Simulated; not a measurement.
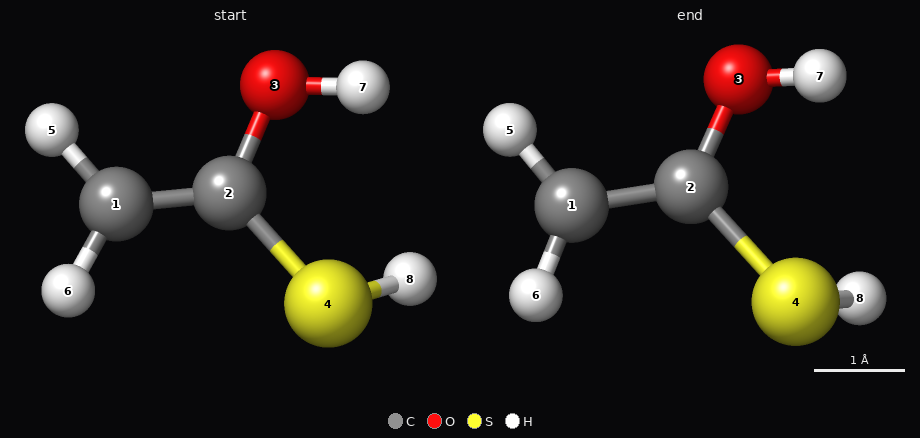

The structure of C2H4OS (coarse preliminary run) before (left) and after (right) a relaxation, at one scale.

The picture is a ball-and-stick view, seen face on.

The start comes from a force field.

Method: RKS PBE-D4/def2-SVP.

Input
```yaml
crystal:
  periodic: [false, false, false]
  atoms:
    - {symbol: C, position_ang: [-0.641900, 1.041700, -0.341100]}
    - {symbol: C, position_ang: [0.047800, 0.040600, 0.017900]}
    - {symbol: O, position_ang: [1.286500, -0.105700, -0.494200]}
    - {symbol: S, position_ang: [-0.450000, -1.116200, 1.137300]}
    - {symbol: H, position_ang: [-0.296200, 1.806100, -1.074100]}
    - {symbol: H, position_ang: [-1.694200, 1.262700, 0.023900]}
    - {symbol: H, position_ang: [1.763700, -0.785000, 0.078200]}
    - {symbol: H, position_ang: [0.076600, -2.201200, 0.596200]}
basis:
  gaussian: {orbitals: def2-SVP}
hamiltonian: {xc: pbe, dispersion: d4}
relax: {f_tol: 0.03, max_steps: 200}
```

### What changed between the two?

The energy falls by 0.581 eV in 6 accepted moves (7 points after the start). The largest force component goes from 5.5 to 0.011 eV/Å. The line search rejected the trial step at point 6 of the run, counted from 0. The largest move after the best rigid fit is that of H8, 0.27 Å. By element the largest moves are H 0.27 Å, S 0.16 Å, O 0.09 Å, C 0.07 Å. Some distances before and after: C2–S4 1.685 → 1.794 Å, C1–C2 1.268 → 1.349 Å, S4–H8 1.322 → 1.368 Å, C1–H6 1.136 → 1.096 Å. Bond angles that change, for instance: H5–C1–H6 111.4° → 119.8°, C2–C1–H5 124.0° → 119.6°, C2–S4–H8 100.0° → 96.0°. The run took about 30 core-seconds on a shared host.
